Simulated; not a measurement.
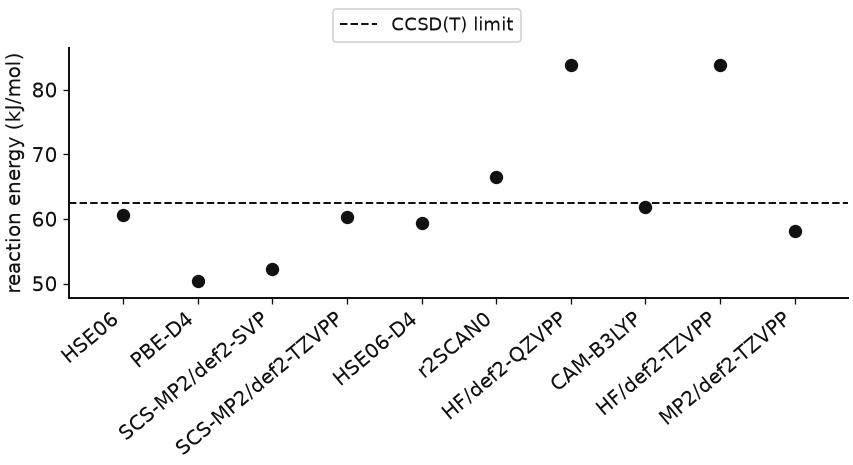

Electronic reaction energy of SiH₄O₄ (O[Si](O)(O)O) + YCl₂F ([F][Y]([Cl])[Cl]) → SiH₃O₃Cl (O[Si](O)(O)Cl) + YHOClF ([OH][Y]([F])[Cl]) (SMILES in brackets) at several levels (functionals in def2-TZVPP unless a basis is named), isolated molecules at PBE0-D4 triple-zeta geometries, minima by their frequencies, no zero-point or thermal terms. The line is frozen-core CCSD(T) at the basis limit (MP2 extrapolated from triple and quadruple zeta, plus CCSD(T) less MP2 in a smaller set). No dispersion term is added to HSE06, r2SCAN0 and CAM-B3LYP. The distance of SCS-MP2/def2-SVP, SCS-MP2/def2-TZVPP and MP2/def2-TZVPP to the limit includes basis error. Core potentials past Kr.

> What do zero-point energy and temperature add?

Zero-point change −4.6 kJ/mol; at 298.15 K and 1 bar the CCSD(T) limit plus thermal terms gives an enthalpy of reaction of 59.4 and a free energy of 55.8 kJ/mol (harmonic PBE0-D4 modes, ideal gas).

> Which level comes closest to the line (CCSD(T) limit), and which misses most?

Closest CAM-B3LYP (61.8 kJ/mol), against 62.5 kJ/mol; farthest HF/def2-TZVPP (83.8 kJ/mol).

Note: outer-core shells are correlated without core-valence functions, which makes the correlated values less sure.
